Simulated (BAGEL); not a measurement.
# UHF/6-31G(d) (density fitting with qzvpp-jkfit, spherical functions) run of C2H5AlF (SMILES [CH2][Al]([CH3])[F])

What is the energy change on altering one bond length of C2H5AlF at UHF/6-31G* (density fitting with qzvpp-jkfit, spherical functions)? 

The results are computed with BAGEL 1.2.2.

### Step 1. The structure to begin with

The species is C2H5AlF (9 atoms), meant as a doublet with charge 0. As SMILES, `[CH2][Al]([CH3])[F]`. The shape is that of a PBE0-D4/def2-TZVP optimisation. This is one conformer, not always the lowest.

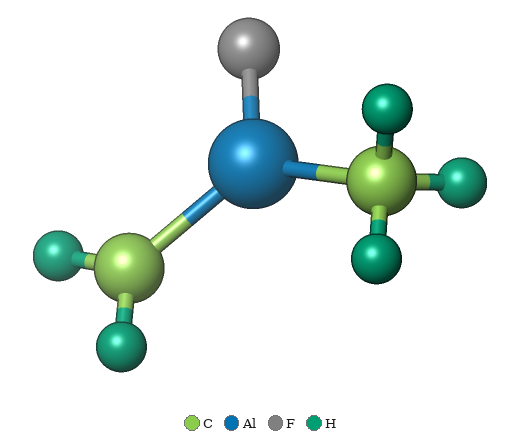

The structure, seen from a chosen angle (carbon green, aluminium blue, fluorine grey, hydrogen teal).

### Step 2. A single-point energy at UHF/6-31G(d) (density fitting with qzvpp-jkfit, spherical functions)

input.json reads:

```json
{ "bagel": [

{
  "title": "molecule",
  "basis": "6-31gs.json",
  "df_basis": "qzvpp-jkfit",
  "angstrom": true,
  "geometry": [
    { "atom": "C", "xyz": [   -0.686400,    1.587500,   -0.820000 ] },
    { "atom": "Al", "xyz": [   -0.112800,   -0.228700,   -0.596500 ] },
    { "atom": "C", "xyz": [    0.607100,   -1.002300,    1.029300 ] },
    { "atom": "F", "xyz": [   -0.253200,   -1.209400,   -1.924700 ] },
    { "atom": "H", "xyz": [   -1.086800,    1.989200,   -1.748800 ] },
    { "atom": "H", "xyz": [   -0.649000,    2.336800,   -0.031000 ] },
    { "atom": "H", "xyz": [   -0.009300,   -1.839800,    1.370600 ] },
    { "atom": "H", "xyz": [    1.611200,   -1.403400,    0.860100 ] },
    { "atom": "H", "xyz": [    0.667900,   -0.276300,    1.843700 ] }
  ]
},
{ "title": "uhf", "nopen": 1 },
{ "title": "print", "file": "orbitals.molden", "orbitals": true }

]}
```

The basis set 6-31G* is read from a file made from the Basis Set Exchange's data (not shown).

Started as:

```console
$ BAGEL_NUM_THREADS=1 BAGEL input.json > input.out
```

What it wrote:

```text
* using 1 threads per process

  ===============================================================
  ===============================================================

  *** Geometry ***

  { "atom" : "C", "xyz" : [     -1.297108,      2.999940,     -1.549575 ] },
  { "atom" : "Al", "xyz" : [     -0.213161,     -0.432180,     -1.127222 ] },
  { "atom" : "C", "xyz" : [      1.147253,     -1.894072,      1.945095 ] },
  { "atom" : "F", "xyz" : [     -0.478479,     -2.285435,     -3.637156 ] },
  { "atom" : "H", "xyz" : [     -2.053754,      3.759043,     -3.304753 ] },
  { "atom" : "H", "xyz" : [     -1.226432,      4.415912,     -0.058582 ] },
  { "atom" : "H", "xyz" : [     -0.017574,     -3.476718,      2.590059 ] },
  { "atom" : "H", "xyz" : [      3.044727,     -2.652042,      1.625353 ] },
  { "atom" : "H", "xyz" : [      1.262148,     -0.522131,      3.484088 ] },

  Number of auxiliary basis functions:      445

  Since a DF basis is specified, we compute 2- and 3-index integrals:
    o Being stored without compression. Storage requirement is 0.017 GB

  Number of basis functions:       70
  Number of electrons      :       39

    * METHOD: MOLECULE                             0.19

  *** Open-shell HF ***

  === Nuclear Repulsion ===
   144.7222073237

      * DIIS with orbital gradients will be used.

  === UHF iteration (6-31gs.json) ===
      0       -419.83784420          0.04271453           0.08
      1       -419.97817807          0.02471464           0.08
      2       -420.01482378          0.01472666           0.08
      3       -420.03470853          0.00090555           0.08
      4       -420.03490091          0.00032222           0.08
      5       -420.03493853          0.00005458           0.08
      6       -420.03495198          0.00002949           0.08
      7       -420.03495698          0.00001447           0.08
      8       -420.03495904          0.00000666           0.08
      9       -420.03495939          0.00000137           0.10
     10       -420.03495940          0.00000058           0.08
     11       -420.03495940          0.00000019           0.08
     12       -420.03495940          0.00000006           0.08
     13       -420.03495940          0.00000003           0.08
     14       -420.03495940          0.00000001           0.08
     15       -420.03495940          0.00000001           0.08
    * SCF iteration converged.

    * S^2 (UHF) is 0.7584

    * Permanent dipole moment:
           (   -0.048117,    -0.495295,    -0.597893) a.u.

    * METHOD: UHF                                  1.42

    * METHOD: PRINT                                0.01

  ===============================================================
```

Wall time 1.8 s (1 thread of Arm Neoverse V1, shared host); peak memory 0.094 GiB.

### Step 3. The distorted shape

calc.json reads:

```json
{ "bagel": [

{
  "title": "molecule",
  "basis": "6-31gs.json",
  "df_basis": "qzvpp-jkfit",
  "angstrom": "true",
  "geometry": [
    { "atom": "C", "xyz": [   -0.665343,    1.734585,   -0.620796 ] },
    { "atom": "Al", "xyz": [   -0.091743,   -0.081615,   -0.397296 ] },
    { "atom": "C", "xyz": [    0.628157,   -0.855215,    1.228504 ] },
    { "atom": "F", "xyz": [   -0.253200,   -1.209400,   -1.924700 ] },
    { "atom": "H", "xyz": [   -1.065743,    2.136285,   -1.549596 ] },
    { "atom": "H", "xyz": [   -0.627943,    2.483885,    0.168204 ] },
    { "atom": "H", "xyz": [    0.011757,   -1.692715,    1.569804 ] },
    { "atom": "H", "xyz": [    1.632257,   -1.256315,    1.059304 ] },
    { "atom": "H", "xyz": [    0.688957,   -0.129215,    2.042904 ] }
  ]
},
{
  "title": "uhf",
  "nopen": 1
},
{
  "title": "print",
  "file": "orbitals.molden",
  "orbitals": "true"
}

]}
```

The basis set 6-31G* is read from a file made from the Basis Set Exchange's data (not shown).

Started as:

```console
$ BAGEL_NUM_THREADS=1 BAGEL calc.json > calc.out
```

What it wrote:

```text
* using 1 threads per process

  ===============================================================
  ===============================================================

  *** Geometry ***

  { "atom" : "C", "xyz" : [     -1.257316,      3.277891,     -1.173134 ] },
  { "atom" : "Al", "xyz" : [     -0.173369,     -0.154230,     -0.750781 ] },
  { "atom" : "C", "xyz" : [      1.187045,     -1.616122,      2.321536 ] },
  { "atom" : "F", "xyz" : [     -0.478479,     -2.285435,     -3.637156 ] },
  { "atom" : "H", "xyz" : [     -2.013962,      4.036994,     -2.928312 ] },
  { "atom" : "H", "xyz" : [     -1.186640,      4.693862,      0.317859 ] },
  { "atom" : "H", "xyz" : [      0.022218,     -3.198768,      2.966500 ] },
  { "atom" : "H", "xyz" : [      3.084519,     -2.374091,      2.001794 ] },
  { "atom" : "H", "xyz" : [      1.301940,     -0.244181,      3.860529 ] },

  Number of auxiliary basis functions:      445

  Since a DF basis is specified, we compute 2- and 3-index integrals:
    o Being stored without compression. Storage requirement is 0.017 GB

  Number of basis functions:       70
  Number of electrons      :       39

    * METHOD: MOLECULE                             0.19

  *** Open-shell HF ***

  === Nuclear Repulsion ===
   138.3283543941

      * DIIS with orbital gradients will be used.

  === UHF iteration (6-31gs.json) ===
      0       -419.79570767          0.04341781           0.08
      1       -419.93592391          0.02749562           0.08
      2       -419.97946791          0.01755186           0.08
      3       -420.00925435          0.00100733           0.08
      4       -420.00949550          0.00037779           0.08
      5       -420.00954039          0.00007617           0.08
      6       -420.00955492          0.00003300           0.08
      7       -420.00956008          0.00001385           0.08
      8       -420.00956163          0.00000812           0.08
      9       -420.00956216          0.00000309           0.08
     10       -420.00956223          0.00000095           0.08
     11       -420.00956223          0.00000031           0.08
     12       -420.00956223          0.00000009           0.09
     13       -420.00956223          0.00000004           0.09
     14       -420.00956223          0.00000002           0.08
     15       -420.00956223          0.00000001           0.09
     16       -420.00956223          0.00000000           0.09
    * SCF iteration converged.

    * S^2 (UHF) is 0.7585

    * Permanent dipole moment:
           (   -0.090164,    -0.778763,    -0.986448) a.u.

    * METHOD: UHF                                  1.54

    * METHOD: PRINT                                0.01

  ===============================================================
```

It took 1.9 s on 1 thread of Arm Neoverse V1, shared host; peak memory 0.094 GiB.

### Step 4. What came out

At UHF/6-31G* (density fitting with qzvpp-jkfit, spherical functions):

| quantity | value |
| --- | --- |
| first shape: total energy | -420.03496 Eh |
| first shape: dipole moment | 1.98 D |
| first shape: ⟨S²⟩ | 0.758 |
| distorted shape: total energy | -420.00956 Eh |
| distorted shape: dipole moment | 3.20 D |
| distorted shape: ⟨S²⟩ | 0.758 |
| energy change with the Al2–F4 bond stretched from 1.657 to 1.906 Å | 0.691 eV |

In words: With the Al2–F4 bond stretched from 1.657 to 1.906 Å the energy rises by 0.69 eV (15.9 kcal/mol). The first shape isn't relaxed at this level, so the change isn't measured from a minimum.
